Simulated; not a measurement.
**GaH5O2: density, localisation and related maps**

Input

```
crystal:
  periodic: [false, false, false]
  atoms:
    - { symbol: Ga, position_ang: [-0.183057, -0.325175, -0.123195] }
    - { symbol: H, position_ang: [-0.061267, -0.45516, 1.441359] }
    - { symbol: O, position_ang: [1.324994, -0.493649, -1.085704] }
    - { symbol: H, position_ang: [2.144469, -0.661861, -0.603439] }
    - { symbol: H, position_ang: [-1.46628, -0.134586, -0.983278] }
    - { symbol: O, position_ang: [-0.021262, 2.228142, 1.399033] }
    - { symbol: H, position_ang: [0.899817, 2.519793, 1.337653] }
    - { symbol: H, position_ang: [0.036386, 1.361196, 1.868971] }
basis:
  gaussian: { orbitals: def2-SVP }
hamiltonian:
  xc: b3lyp
relax:
  f_tol: 0.03
  max_steps: 50
output:
  orbitals: {}
```

Command:

```sh
dft run input.yaml --threads 2 --pin off --max-ram 3072MiB --backend cpu --events-out ev --progress --plain --runs-dir out
```

The fields are those of the run's last geometry, not of the input's.

Level of theory: RKS B3LYP/def2-SVP.

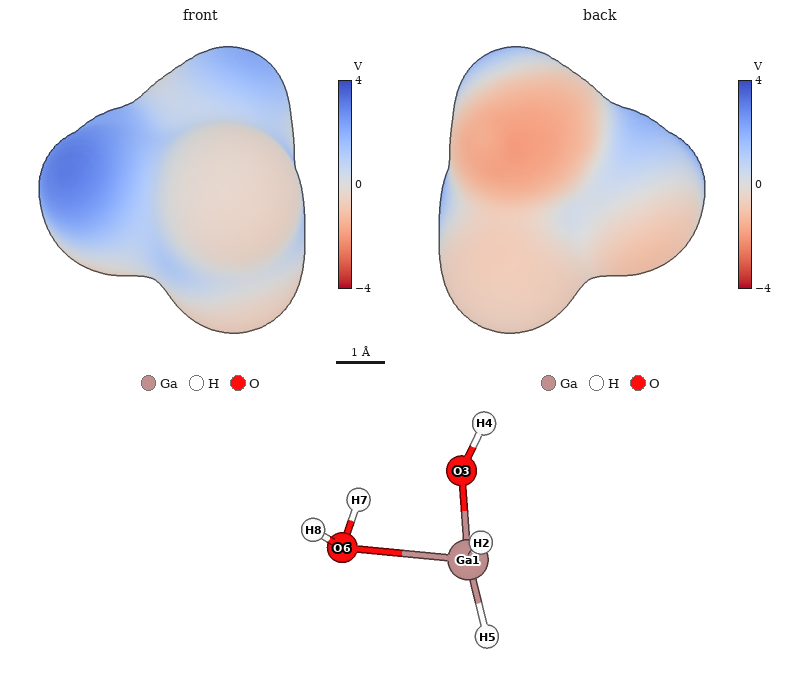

Figure 1. The molecular electrostatic potential painted on the density surface at 0.002 e/bohr³, seen from the front and from behind; red is negative and blue positive. The bare structure is drawn below in the same view.

### Describe the electrostatic potential map.

The most negative region (about −1.9 V) lies over O3, the most positive (about +3.0 V) over H8. O3 is a likely acceptor of a hydrogen bond.

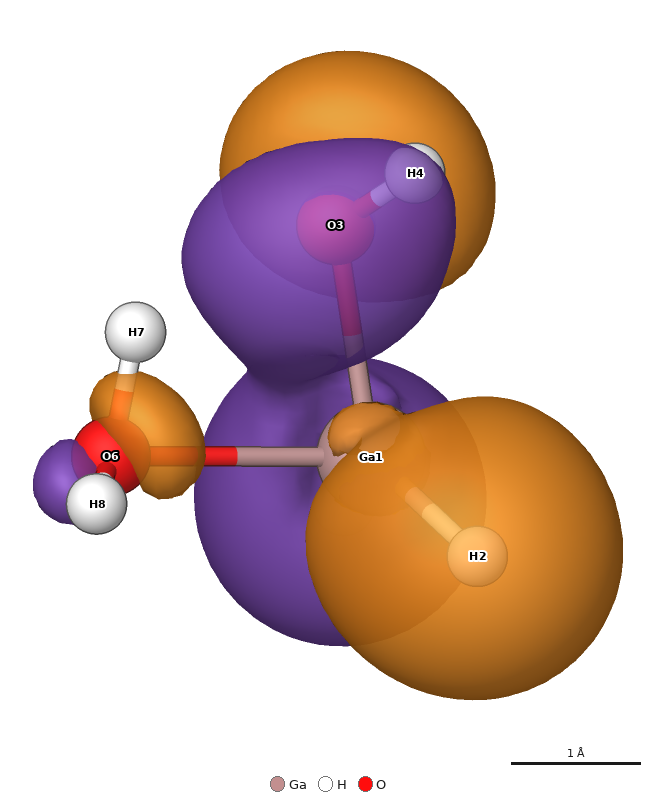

Figure 2. The HOMO at ±0.08 Å⁻³ᐟ² (orange and purple are the two phases), seen at a tilt.

### Describe this orbital and give its energy.

It lies mainly on O3 (about 50 %), Ga1 (about 20 %), H2 (about 15 %) and H5 (about 15 %). Its energy is −7.45 eV.

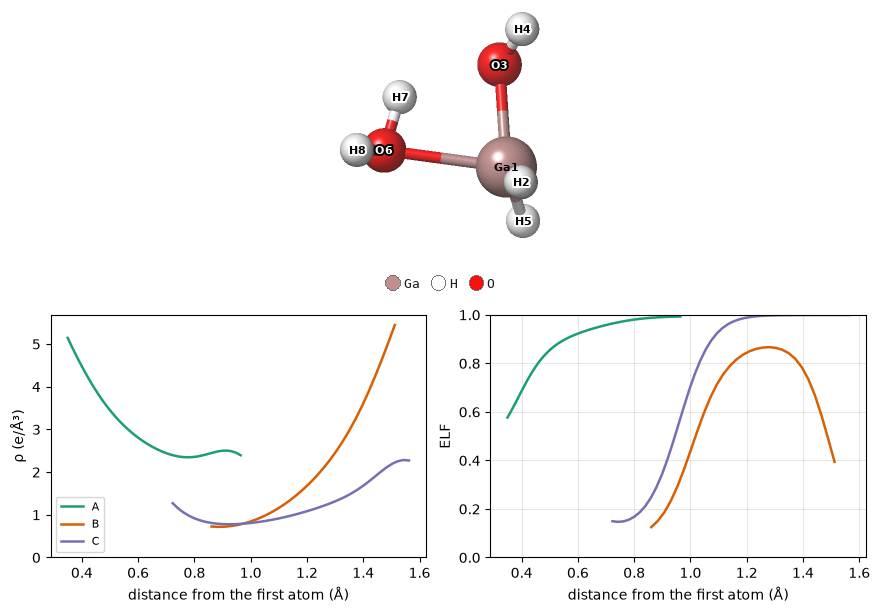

Figure 3. Electron density and ELF along straight lines between neighbouring atoms. The curves leave out the atomic cores. The structure is drawn too.

### Which curve belongs to which contact (Ga–H, Ga–O and O–H)? The first atom named is at distance zero.

Curve A: O–H (0.96 Å): the density is about 3.6 e/Å³ at the midpoint; the ELF climbs to about 1 towards the hydrogen, as it does in any bond to H; an ordinary covalent bond to hydrogen. Curve B: Ga–O (1.86 Å): the density is about 0.74 e/Å³ at the midpoint; the ELF peaks at about 0.85 in the valence shell of O, 0.6 Å from its nucleus, and is about 0.25 at the midpoint. Curve C: Ga–H (1.56 Å): the density is about 0.98 e/Å³ at the midpoint; the ELF climbs to about 1 towards the hydrogen.

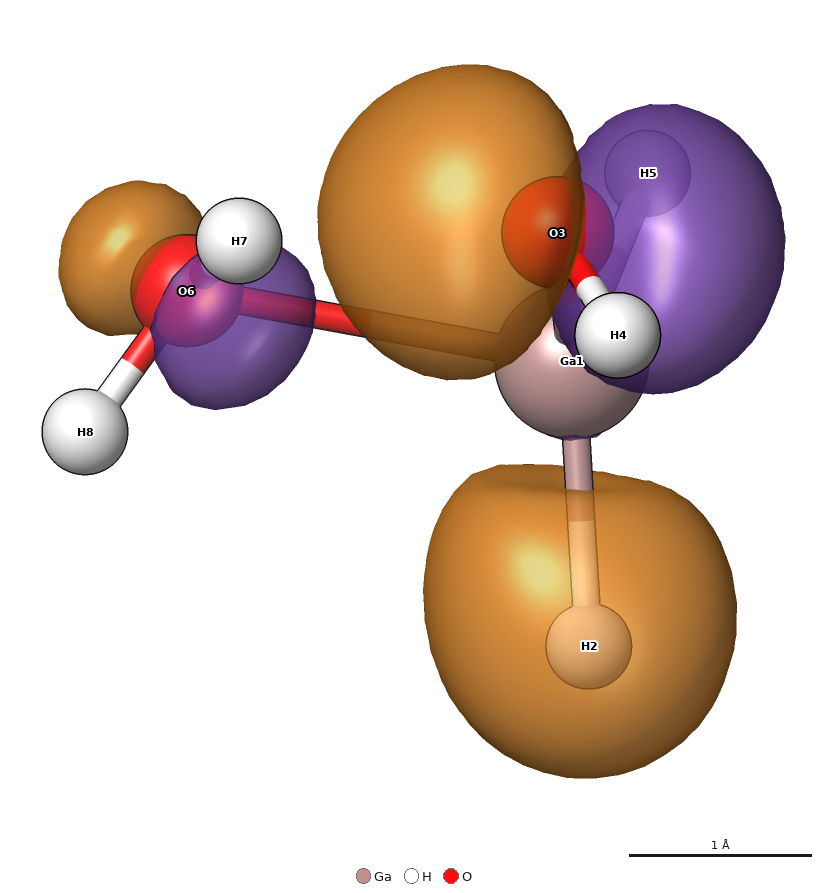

Figure 4. The HOMO−1 at ±0.15 Å⁻³ᐟ² (orange and purple are the two phases), seen from one side.

### Where does this orbital lie, and at what energy?

Its weight (Hirshfeld) is mainly on O3 (about 55 %), Ga1 (about 15 %), H2 (about 15 %) and O6 (about 5 %). Its energy is −8.10 eV.

Run time: the B3LYP/def2-SVP relaxation behind this (8 atoms in its input) needed 45 s (wall time) on 2 threads of Arm Neoverse N1, with a peak memory of 0.17 GiB. The host was shared with other jobs. The program was a development build.
